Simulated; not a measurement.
# Offsets and T(E) for ZnSe/CdS, part 2 of 6

Is the second crystal in ZnSe/CdS a barrier for electrons, for holes, or both? The lead is ZnSe zinc blende(111) and the layer set into it CdS zinc blende(111), on a common net of side 4.2 Å (+3.5 % and +0.0 % against typed lattice constants near PBE's). Layer spacings come from each crystal relaxed along the normal on that net, and the joins take bond lengths estimated from both crystals. The first steps treat the bulk crystals alone. PBEsol has lattice constants of its own, so the true strain differs.

PBEsol DFT, plane waves, PAW files (the session's first sound run).

So far. Step 3 (The bulk crystal and its band edges, strain -0.0001 …): The searched edges give 0.876 eV, as on the mesh.

### 4. Relaxing along the normal, strain 0.0348, crystal ZnSe zinc blende(111)

System of this step: ZnSe. Symmetry: R3m, No. 160, trigonal system. The conventional cell has a = 4.200 Å, b = 4.200 Å, c = 9.700 Å, α = 90.00°, β = 90.00°, γ = 120.00°. Zn has 4 Se at 2.42 to 2.56 Å nearest. Se has 4 Zn at 2.42 to 2.56 Å nearest. Farther neighbours and most contacts between anions are not listed.

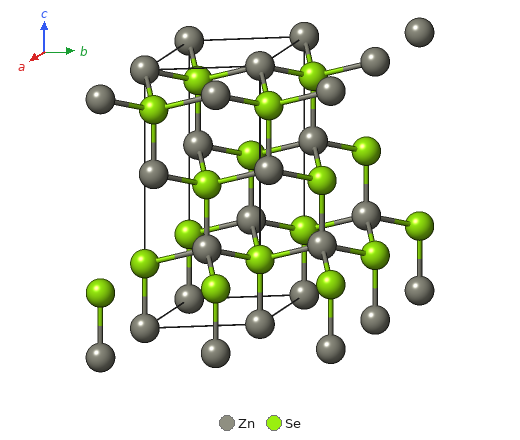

The cell of this step (zinc grey, selenium green). Bonds to atoms that aren't drawn are left out. 2×2×1 cells are drawn. Some periodic images of atoms are drawn too.

The crystal is held to the common net and relaxed along the normal.

input.yaml reads:

```yaml
crystal:
  lattice:
    - [4.2, 0.0, 0.0]
    - [-2.1, 3.6373066959, 0.0]
    - [0.0, 0.0, 9.6998519365]
  atoms:
    - { symbol: Zn, position: [0.0, 0.0, 0.0] }
    - { symbol: Se, position: [0.0, 0.0, 0.25] }
    - { symbol: Zn, position: [0.3333333333, 0.6666666667, 0.3333333333] }
    - { symbol: Se, position: [0.3333333333, 0.6666666667, 0.5833333333] }
    - { symbol: Zn, position: [0.6666666667, 0.3333333333, 0.6666666667] }
    - { symbol: Se, position: [0.6666666667, 0.3333333333, 0.9166666667] }
kpoints:
  mp_grid: { grid: [6, 6, 4] }
scf:
  occupations: { method: fixed }
  max_iter: 120
hamiltonian:
  xc: pbesol
output: {}
relax:
  f_tol: 0.01
  max_steps: 40
  cell: { fix: [a, b, angles] }
```

The run is started by

```bash
$ dft run input.yaml --threads 4 --pin off --max-ram 10240MiB --backend cpu --events-out ev --progress --plain --runs-dir out
```

Numbers of over 12 decimals in the logs are rounded to 6 here.

The program printed:

```text
[...]
Crystal: 6 atoms, lattice volume = 148.182 Å³
Basis set: ecut = 420 eV, 2859 PW (Γ), exchange–correlation on 60×60×144 points (8 copies of the dense FFT grid, shifted against one another)
Bands: 51, of which v1, the nominal top of the filled ones, is band 42 counted from 1 (41 counted from 0)
Symmetry: 18 space group operations
[...]
k-points: 24 of 144 (time reversal used)
[...]
SCF iter   1: F=—  HF=-26119.024366 eV  |F-HF|=—  |Δ(HF+E_count)|=         —  Δρ=3.60e-3  dr2=2.17e-2  ethr=1.77e-3  ⟨swp⟩=5.1  Hψ=4257  notcnv=0  defer=146
[...]
SCF iter   7: F=-26119.017381 eV  HF=-26119.017381 eV  |F-HF|=6.64e-8  |Δ(HF+E_count)|=   2.62e-6  Δρ=6.07e-6  dr2=4.38e-8  ethr=1.19e-10  ⟨swp⟩=3.1  Hψ=5131  notcnv=0
SCF 1 converged in 7 iterations: F = -26119.017381 eV  dr2 = 4.38e-8
[...]
relax step   1: F+E_penalty+E_count = -26119.01738116 eV  Δ(F+E_penalty+E_count) = +0.000e0 eV  max|allowed force component| = 2.592e-1 eV/Å  Δτ_max = 0.0000 Å  P = -4.862 GPa  Ω = 148.182 Å³  fix = [a, b, alpha, beta, gamma]  reactions: a -6.580, b -6.580 GPa  (7 SCF iters, dr2 threshold 1.00e-7 eV, accepted)
Crystal: 6 atoms, lattice volume = 143.868 Å³
Basis set: ecut = 420 eV, 2749 PW (Γ), exchange–correlation on 60×60×144 points (8 copies of the dense FFT grid, shifted against one another)
[...]
SCF iter   6: F=-26119.066558 eV  HF=-26119.066558 eV  |F-HF|=4.84e-7  |Δ(HF+E_count)|=   5.45e-6  Δρ=1.63e-5  dr2=4.77e-7  ethr=7.14e-10  ⟨swp⟩=3.6  Hψ=5125  notcnv=0
SCF 2 converged in 6 iterations: F = -26119.066558 eV  dr2 = 4.77e-7
relax step   2: F+E_penalty+E_count = -26119.06655835 eV  Δ(F+E_penalty+E_count) = -4.918e-2 eV  max|allowed force component| = 9.372e-2 eV/Å  Δτ_max = 0.0360 Å  P = -3.726 GPa  Ω = 143.868 Å³  energy of the carried Pulay correction = +1.225e-3 eV  fix = [a, b, alpha, beta, gamma]  reactions: a -5.907, b -5.907 GPa  (6 SCF iters, dr2 threshold 6.00e-7 eV, accepted)
Crystal: 6 atoms, lattice volume = 143.967 Å³
[...]
SCF iter   4: F=-26119.068372 eV  HF=-26119.068372 eV  |F-HF|=1.46e-7  |Δ(HF+E_count)|=   4.09e-7  Δρ=1.31e-5  dr2=3.22e-7  ethr=7.14e-10  ⟨swp⟩=5.0  Hψ=4741  notcnv=0
SCF 3 converged in 4 iterations: F = -26119.068372 eV  dr2 = 3.22e-7
relax step   3: F+E_penalty+E_count = -26119.06837230 eV  Δ(F+E_penalty+E_count) = -1.814e-3 eV  max|allowed force component| = 4.620e-2 eV/Å  Δτ_max = 0.0038 Å  P = -3.813 GPa  Ω = 143.967 Å³  energy of the carried Pulay correction = +1.196e-3 eV  fix = [a, b, alpha, beta, gamma]  reactions: a -5.888, b -5.888 GPa  (4 SCF iters, dr2 threshold 6.00e-7 eV, accepted)
[...]
relax step   4: F+E_penalty+E_count = -26119.06897547 eV  Δ(F+E_penalty+E_count) = -6.032e-4 eV  max|allowed force component| = 1.231e-4 eV/Å  Δτ_max = 0.0035 Å  P = -3.917 GPa  Ω = 144.134 Å³  energy of the carried Pulay correction = +1.148e-3 eV  fix = [a, b, alpha, beta, gamma]  reactions: a -5.878, b -5.878 GPa  (5 SCF iters, dr2 threshold 2.85e-7 eV, accepted)
Basis set: ecut = 420 eV, 2749 PW (Γ), exchange–correlation on 60×60×128 points (8 copies of the dense FFT grid, shifted against one another)
[...]
SCF iter   7: F=-26119.067865 eV  HF=-26119.067865 eV  |F-HF|=2.18e-11  |Δ(HF+E_count)|=  1.82e-10  Δρ=7.69e-8  dr2=1.12e-11  ethr=1.00e-12  ⟨swp⟩=4.0  Hψ=4284  notcnv=0
SCF 5 converged in 7 iterations: F = -26119.067865 eV  dr2 = 1.12e-11
relax step   5: F+E_penalty+E_count = -26119.06786467 eV  Δ(F+E_penalty+E_count) = +1.111e-3 eV  max|allowed force component| = 1.071e-5 eV/Å  Δτ_max = 0.0000 Å  P = -3.918 GPa  Ω = 144.134 Å³  fix = [a, b, alpha, beta, gamma]  reactions: a -5.878, b -5.878 GPa  stress off target by 2.96e-3 GPa on what of the cell is left free  SCF on the basis re-selected at this cell (its energy is not comparable with the rows above)  (7 SCF iters)
[...]
SCF converged after 7 iterations
Free energy (F): -26119.067865 eV
[...]
Internal energy: -26119.067865 eV  (E = F + TS)
E sigma→0 (E₀):  -26119.067865 eV
Fermi energy:    6.105284 eV
[...]
--- Forces (eV/Å), atoms counted from 1 ---
  atom   1  Zn    -0.00000000     0.00000000     0.00001081
  atom   2  Se     0.00000000    -0.00000000    -0.00001062
  atom   3  Zn     0.00000000     0.00000000     0.00001081
  atom   4  Se    -0.00000000    -0.00000000    -0.00001062
  atom   5  Zn     0.00000000     0.00000000     0.00001081
  atom   6  Se    -0.00000000    -0.00000000    -0.00001062
  max |Σ_I F_I| component: 5.54e-7 eV/Å
--- Stress (GPa, compression-positive) ---
       -5.878048       0.000000       0.000000
       -0.000000      -5.878048       0.000000
        0.000000       0.000000       0.002958
  P = ⅓ Tr σ = -3.9177 GPa (-39.177 kbar)
--- Relaxed structure (4 steps of the walk, 4 accepted, 1 SCFs on fresh bases) ---
[...]
cell:  # Å, volume = 144.1336 Å³
    - [4.200000, 0, 0]
    - [-2.100000, 3.637307, 0]
    - [0, 0, 9.434869]
  atoms:
    - { symbol: Zn, position: [0, 0, -0.0044688] }
    - { symbol: Se, position: [0, 0, 0.254469] }
    - { symbol: Zn, position: [0.333333, 0.666667, 0.328865] }
    - { symbol: Se, position: [0.333333, 0.666667, 0.587802] }
    - { symbol: Zn, position: [0.666667, 0.333333, 0.662198] }
    - { symbol: Se, position: [0.666667, 0.333333, 0.921135] }
```

It took 15 s on 4 threads of Arm Neoverse V2, shared host; peak memory 0.51 GiB.

Step by step:

| step | energy less that of the first step (eV) | largest force component (eV/Å) | pressure (GPa) | volume (Å³) |
| --- | --- | --- | --- | --- |
| 1 | 0.0000 | 0.2592 | -4.86 | 148.18 |
| 2 | -0.0492 | 0.0937 | -3.73 | 143.87 |
| 3 | -0.0510 | 0.0462 | -3.81 | 143.97 |
| 4 | -0.0516 | 0.0001 | -3.92 | 144.13 |
| 5* | -0.0505 | 0.0000 | -3.92 | 144.13 |

Relaxation steps marked * repeat the geometry before them on a plane-wave basis chosen anew for their cell, so energy and pressure can jump there.

Forces are held to the 18 operations that the run works with; a distortion that breaks them can't arise in this run.

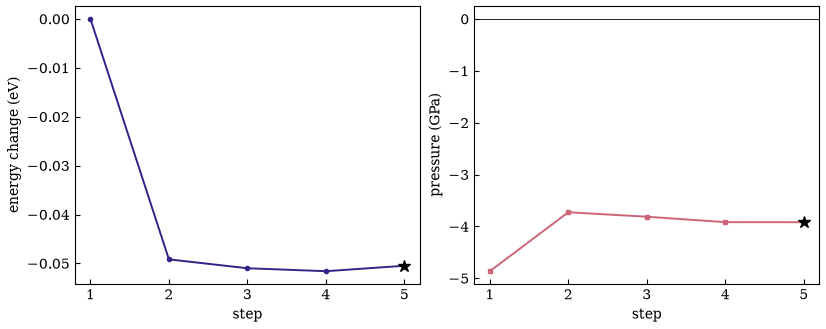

Energy and pressure along the relaxation. Stars mark steps on a basis chosen anew.

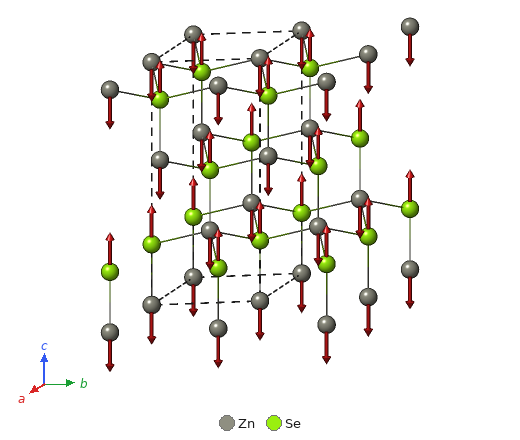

Displacements in the relaxation, exaggerated, measured against the changing cell; the longest in the cell stands for 0.04 Å. Bonds to atoms that aren't drawn are left out. 2×2×1 cells are drawn. Some periodic images of atoms are drawn too.

| conventional cell, symmetrised | before | after | change |
| --- | --- | --- | --- |
| a (Å) | 4.200 | 4.200 | +0.0 % |
| b (Å) | 4.200 | 4.200 | +0.0 % |
| c (Å) | 9.700 | 9.435 | -2.7 % |
| volume (Å³/atom) | 24.70 | 24.02 | -2.7 % |

The atoms that moved most (Å, as changes of fractional coordinates times the final cell):

| atom | dx | dy | dz | length |
| --- | --- | --- | --- | --- |
| Zn5 | 0.000 | 0.000 | -0.042 | 0.042 |
| Se2 | 0.000 | 0.000 | 0.042 | 0.042 |
| Se6 | 0.000 | 0.000 | 0.042 | 0.042 |
| Se4 | 0.000 | 0.000 | 0.042 | 0.042 |
| Zn3 | 0.000 | 0.000 | -0.042 | 0.042 |
| Zn1 | 0.000 | 0.000 | -0.042 | 0.042 |

Final coordinates:

```xyz
6
Lattice="4.2000 0.0000 0.0000 -2.1000 3.6373 0.0000 0.0000 0.0000 9.4349" Properties=species:S:1:pos:R:3 pbc="T T T"
Zn    0.0000    0.0000   -0.0422
Se    0.0000    0.0000    2.4009
Zn    0.0000    2.4249    3.1028
Se    0.0000    2.4249    5.5458
Zn    2.1000    1.2124    6.2478
Se    2.1000    1.2124    8.6908
```

This step gave:

```
free energy  : -26119.0679 eV
Fermi energy : 6.105 eV
pressure     : -3.918 GPa
```

The relaxation ends with a largest force component of 1.1e-5 eV/Å.

### 5. The bulk crystal and its band edges, strain 0.0348, crystal ZnSe zinc blende(111)

The band edges of the next crystal.

input.yaml reads:

```yaml
crystal:
  lattice:
    - [4.2, 0.0, 0.0]
    - [-2.1, 3.6373066959, 0.0]
    - [0.0, 0.0, 9.4348693311]
  atoms:
    - { symbol: Zn, position: [0.0, 0.0, -0.0044687963] }
    - { symbol: Se, position: [0.0, 0.0, 0.2544687963] }
    - { symbol: Zn, position: [0.3333333333, 0.6666666667, 0.328864537] }
    - { symbol: Se, position: [0.3333333333, 0.6666666667, 0.5878021296] }
    - { symbol: Zn, position: [0.6666666667, 0.3333333333, 0.6621978704] }
    - { symbol: Se, position: [0.6666666667, 0.3333333333, 0.921135463] }
kpoints:
  mp_grid: { grid: [8, 8, 4] }
  band_path: { path: [VBM, CBM], npoints: 24 }
scf:
  occupations: { method: fixed }
  max_iter: 120
hamiltonian:
  xc: pbesol
output:
  eigenvalues: true
checkpoint:
  write: ZnSe.run
  compress: false
  write_wavefunctions: false
```

The program printed:

```text
[...]
Crystal: 6 atoms, lattice volume = 144.134 Å³
Basis set: ecut = 420 eV, 2749 PW (Γ)
Bands: 51, of which v1, the nominal top of the filled ones, is band 42 counted from 1 (41 counted from 0)
Symmetry: 18 space group operations
[...]
k-points: 35 of 256 (time reversal used)
[...]
SCF iter   1: F=—  HF=-26119.080767 eV  |F-HF|=—  |Δ(HF+E_count)|=         —  Δρ=3.67e-3  dr2=2.13e-2  ethr=1.77e-3  ⟨swp⟩=5.2  Hψ=6132  notcnv=0  defer=222
[...]
SCF iter   8: F=-26119.073555 eV  HF=-26119.073555 eV  |F-HF|=7.90e-9  |Δ(HF+E_count)|=   3.47e-8  Δρ=2.18e-6  dr2=7.80e-9  ethr=9.32e-11  ⟨swp⟩=3.5  Hψ=4094  notcnv=0
SCF 1 converged in 8 iterations: F = -26119.073555 eV  dr2 = 7.80e-9
[...]
SCF converged after 8 iterations
Free energy (F): -26119.073555 eV
[...]
Internal energy: -26119.073555 eV  (E = F + TS)
E sigma→0 (E₀):  -26119.073555 eV
Fermi energy:    6.104462 eV
[...]
--- Band table (eV; the first three rows and the last of 35) ---
  k-point 0: bands = [... 38 lower, 5.0583, 5.8109, 5.8109, 6.1045, 6.8586, 7.9584, 7.9584, 11.3930, ... 5 higher]
  k-point 1: bands = [... 38 lower, 5.2777, 5.3541, 5.7294, 5.7294, 7.4809, 7.7927, 8.1288, 11.5323, ... 5 higher]
  k-point 2: bands = [... 38 lower, 5.5246, 5.5246, 5.5246, 5.5246, 7.7305, 8.0426, 8.0426, 11.8201, ... 5 higher]
  k-point 34: bands = [... 38 lower, 3.7403, 4.1445, 4.1445, 4.7511, 10.2531, 10.9211, 10.9211, 11.1337, ... 5 higher]
```

It took 21 s on 4 threads; peak memory 0.52 GiB; 81 s of CPU time.

This step gave:

```
free energy         : -26119.0736 eV
Fermi energy        : 6.104 eV
gap on the k-mesh   : 0.7541 eV
gap on path         : 0.7411 eV, by band count; negative where bands overlap
edge places on path : 0, 0.06233 1/A along the path
```

Electronic bands along the path, in eV, zero at the Fermi level (highest filled level under fixed occupations); v1 is the highest filled band, c1 the lowest empty one:

| point | v4 | v3 | v2 | v1 | c1 | c2 | c3 | c4 |
| --- | --- | --- | --- | --- | --- | --- | --- | --- |
| VBM | -1.01 | -0.48 | -0.31 | 0.01 | 0.91 | 1.93 | 1.93 | 5.28 |
| CBM | -1.05 | -0.29 | -0.29 | 0.00 | 0.75 | 1.85 | 1.85 | 5.29 |

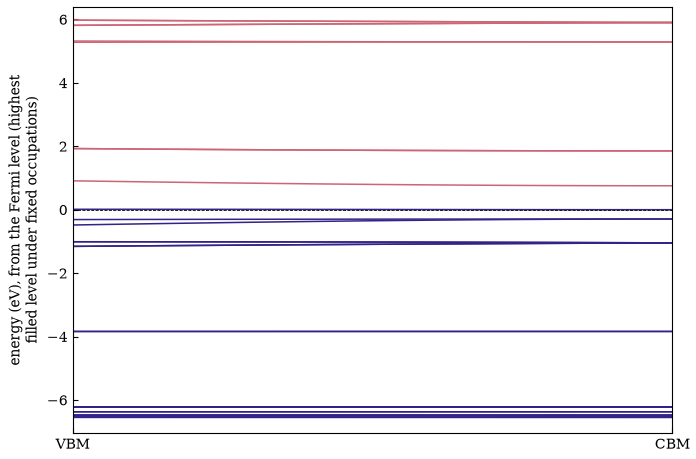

Electronic bands along the path; lines of filled and empty bands in two colours.

The searched edges give 0.741 eV, against 0.754 eV on the mesh.

(Part 2 of 6 ends here.)

[Logs are printed without paths, hosts, clocks, repeated set-up lines and the standing remarks that a program may print on its own settings, such as how far it seeks lower states.]

[Hosts, paths, dates, database ids (printed as entryN), source tags and the programs' standing remarks are cut or masked in the printed files.]
